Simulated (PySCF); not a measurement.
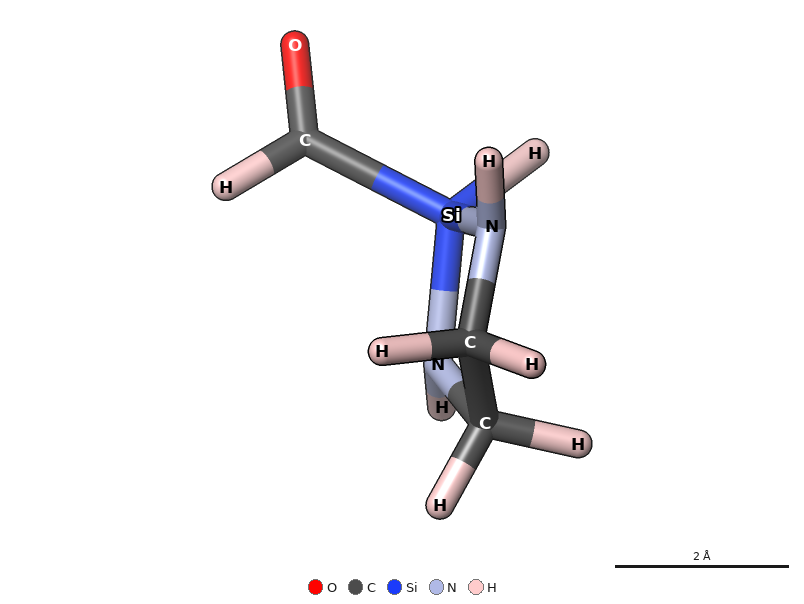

The picture shows a molecular structure as a stick model.

Question: Count the atoms of each element.

Answer: C3H8N2OSi, 15 atoms: 3 carbon, 8 hydrogen, 2 nitrogen, 1 oxygen and 1 silicon.

Question: Write the SMILES.

Answer: O=C[SiH]1NCCN1

The parts below concern this one geometry. Atoms keep their numbers from picture to picture. Computed geometry: PBE0-D3(BJ)/def2-SVP optimisation. No frequency run is at hand to confirm it as a minimum.

NMR shielding

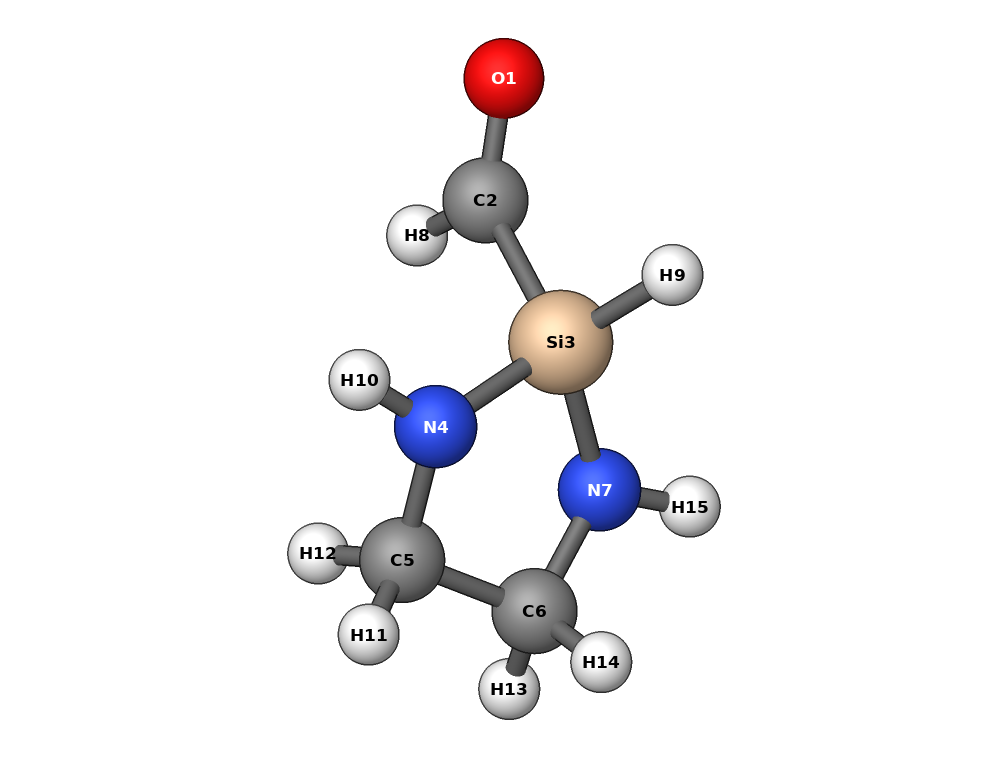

No frequency run is at hand to confirm it as a minimum. Method: GIAO PBE0/pcSseg-1 NMR shielding, non-relativistic, gas phase (PySCF 2.14.0). Principal shieldings σ11 ≤ σ22 ≤ σ33, span Ω = σ33 − σ11, skew κ = 3(σiso − σ22)/Ω.

Give the shielding tensors of the Si atoms.

```csv
atom,σ11,σ22,σ33,σiso,Ω,κ
Si3,355.9,378.5,433.0,389.2,77.1,0.41
```

Shieldings and span in ppm.

Excitation

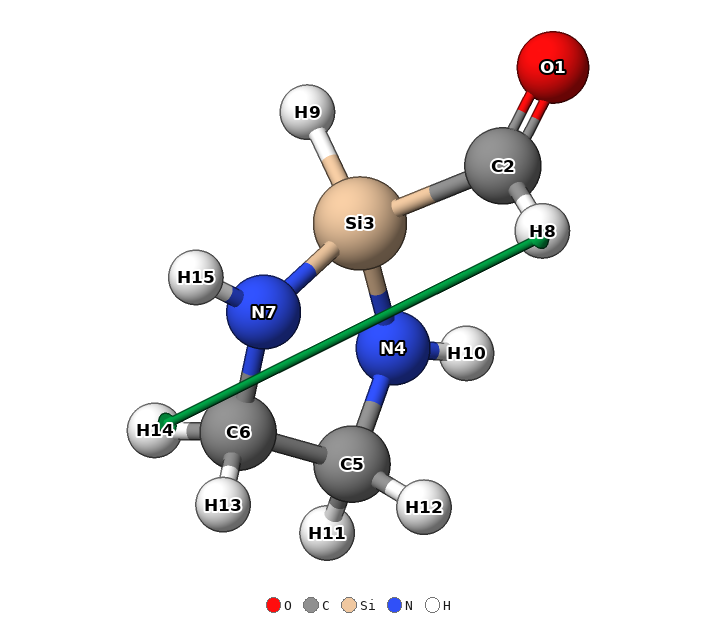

The double arrow shows the direction of the transition dipole to excited singlet state 7 (its length means nothing). No frequency run is at hand to confirm it as a minimum. Level of theory: TDDFT CAM-B3LYP/def2-SVPD, vertical, gas phase, core orbitals frozen in the response (PySCF 2.14.0).

Question: Where does the transition lie, and how strong is it?

Answer: 6.73 eV (184 nm), oscillator strength 0.019, of mixed character, with the largest part HOMO → LUMO+4 (weight 0.38); transition dipole 0.86 D.

Ring current

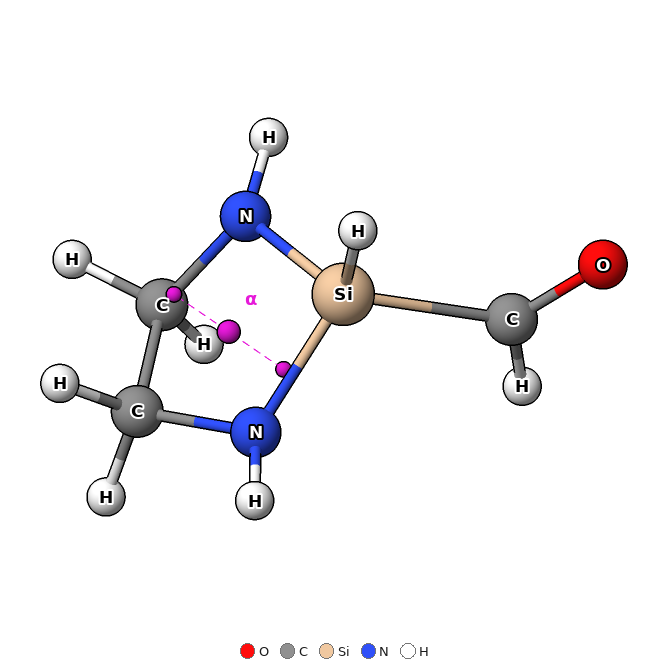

The small points mark where nucleus-independent chemical shifts (NICS) were computed: at the centre of each lettered ring and 1 Å above and below it. No frequency run is at hand to confirm it as a minimum. Method: GIAO WP04/pcSseg-1 NMR shielding, non-relativistic, gas phase (PySCF 2.14.0).

Give NICS(0), NICS(1) and the out-of-plane component NICS(1)zz for each ring (means of the two sides).

```csv
ring,members,NICS(0),NICS(1),NICS(1)zz
α,C2N2Si,−7.5,−2.3,−2.9
```

Values in ppm.

Question: What do the values say about the ring currents?

Answer: Ring α: weak, as in a non-aromatic ring. NICS is one index among several.

Quadrupole coupling

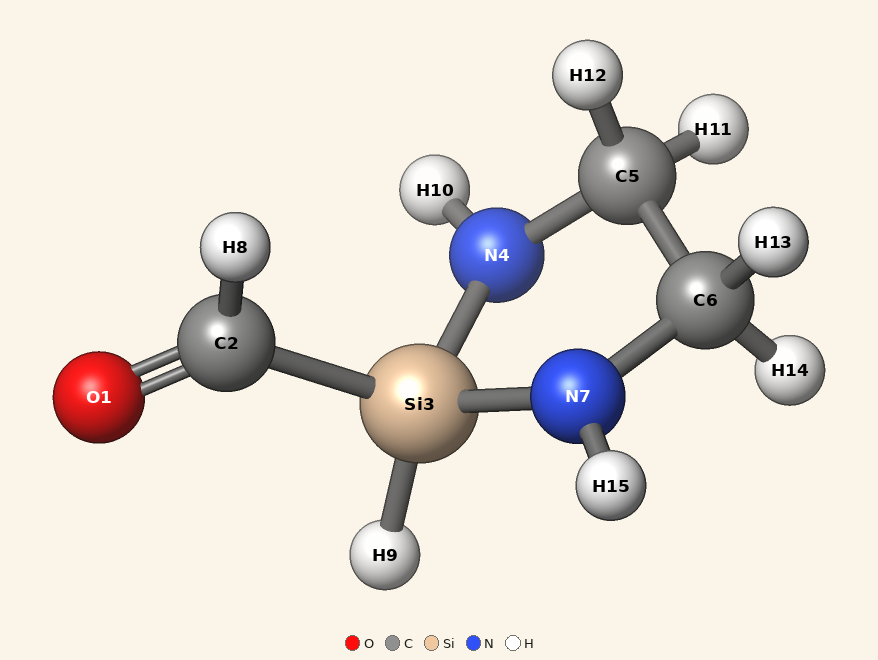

No frequency run is at hand to confirm it as a minimum. Electric field gradients from the ground-state density, PBE0/pcSseg-1 (PySCF 2.14.0), non-relativistic apart from any core potentials.

Give the largest field-gradient component, the quadrupole coupling constant and the asymmetry for 17O at O1 (Q = −25.6 mb), 14N at N4 (Q = 20.44 mb), 14N at N7 (Q = 20.44 mb), 2H at H8 (Q = 2.86 mb), 2H at H9 (Q = 2.86 mb), 2H at H10 (Q = 2.86 mb), 2H at H11 (Q = 2.86 mb).

```json
{"atom": "O1", "V_zz (a.u.)": "−2.220", "e²qQ/h (MHz)": "13.35", "η": "0.67"}
{"atom": "N4", "V_zz (a.u.)": "−1.062", "e²qQ/h (MHz)": "−5.10", "η": "0.37"}
{"atom": "N7", "V_zz (a.u.)": "−1.078", "e²qQ/h (MHz)": "−5.18", "η": "0.37"}
{"atom": "H8", "V_zz (a.u.)": "0.237", "e²qQ/h (MHz)": "0.159", "η": "0.02"}
{"atom": "H9", "V_zz (a.u.)": "0.135", "e²qQ/h (MHz)": "0.091", "η": "0.04"}
{"atom": "H10", "V_zz (a.u.)": "0.414", "e²qQ/h (MHz)": "0.278", "η": "0.17"}
{"atom": "H11", "V_zz (a.u.)": "0.281", "e²qQ/h (MHz)": "0.189", "η": "0.04"}
```

Wall times with 15 atoms in the input: WP04/pcSseg-1 NMR shielding, 58 s; PBE0/pcSseg-1 NMR shielding, 72 s; PBE0-D3(BJ)/def2-SVP geometry optimisation, 3.2 min; TDDFT CAM-B3LYP/def2-SVPD, 11 min. They ran on one thread of Intel Xeon at 2.5 GHz. The times give a sense of scale, and aren't a controlled comparison. The hosts were shared, so the times are rough.
